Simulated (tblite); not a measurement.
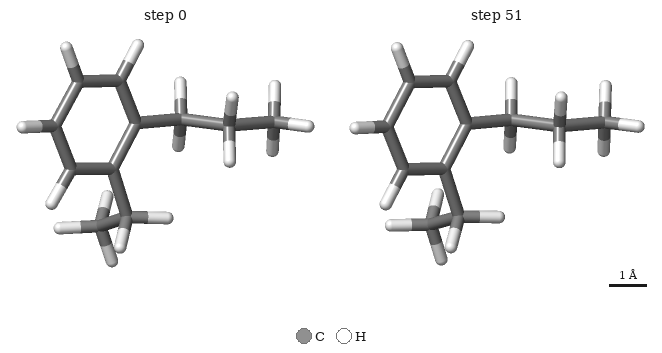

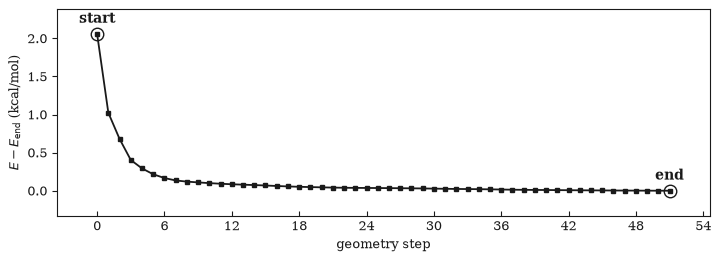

First and last geometry of a relaxation of C₁₁H₁₆, with the history of the run. A stick model, seen at a tilt.

The calculation used GFN2-xTB geometry optimisation, gas phase (tblite 0.8.0). 

### Read the history and describe the run.

It converged. The largest move after the best rigid fit is that of an H atom, 0.093 Å. By element the largest moves are H 0.093 Å, C 0.045 Å. Near-neighbour distances that change, for instance: C–C 1.511 → 1.534 Å, C–C 1.413 → 1.390 Å, C–C 1.525 → 1.505 Å, C–C 1.396 → 1.382 Å. Among the angles between lasting bonds that change: H–C–H 104.8° → 107.6°, H–C–H 105.2° → 107.4°. Over 51 geometry steps the energy falls by 2.06 kcal/mol.

```json
{"step": "0", "E − E(0), kcal/mol": "0.00"}
{"step": "1", "E − E(0), kcal/mol": "-1.04"}
{"step": "2", "E − E(0), kcal/mol": "-1.38"}
{"step": "3", "E − E(0), kcal/mol": "-1.66"}
{"step": "4", "E − E(0), kcal/mol": "-1.77"}
{"step": "5", "E − E(0), kcal/mol": "-1.84"}
{"step": "6", "E − E(0), kcal/mol": "-1.89"}
{"step": "7", "E − E(0), kcal/mol": "-1.92"}
{"step": "8", "E − E(0), kcal/mol": "-1.94"}
{"step": "9", "E − E(0), kcal/mol": "-1.95"}
{"step": "10", "E − E(0), kcal/mol": "-1.96"}
{"step": "12", "E − E(0), kcal/mol": "-1.97"}
{"step": "14", "E − E(0), kcal/mol": "-1.99"}
{"step": "16", "E − E(0), kcal/mol": "-2.00"}
{"step": "19", "E − E(0), kcal/mol": "-2.01"}
{"step": "21", "E − E(0), kcal/mol": "-2.02"}
{"step": "23", "E − E(0), kcal/mol": "-2.02"}
{"step": "25", "E − E(0), kcal/mol": "-2.02"}
{"step": "27", "E − E(0), kcal/mol": "-2.03"}
{"step": "29", "E − E(0), kcal/mol": "-2.03"}
{"step": "32", "E − E(0), kcal/mol": "-2.04"}
{"step": "34", "E − E(0), kcal/mol": "-2.04"}
{"step": "36", "E − E(0), kcal/mol": "-2.04"}
{"step": "38", "E − E(0), kcal/mol": "-2.05"}
{"step": "40", "E − E(0), kcal/mol": "-2.05"}
{"step": "42", "E − E(0), kcal/mol": "-2.05"}
{"step": "45", "E − E(0), kcal/mol": "-2.06"}
{"step": "47", "E − E(0), kcal/mol": "-2.06"}
{"step": "49", "E − E(0), kcal/mol": "-2.06"}
{"step": "51", "E − E(0), kcal/mol": "-2.06"}
```

Time and hardware: the GFN2-xTB geometry optimisation behind this (27 atoms in its input) took 0.42 s of wall time on 2 threads of Intel Xeon Platinum 8581C, with a peak memory of 0.18 GiB. The host was shared with other jobs.
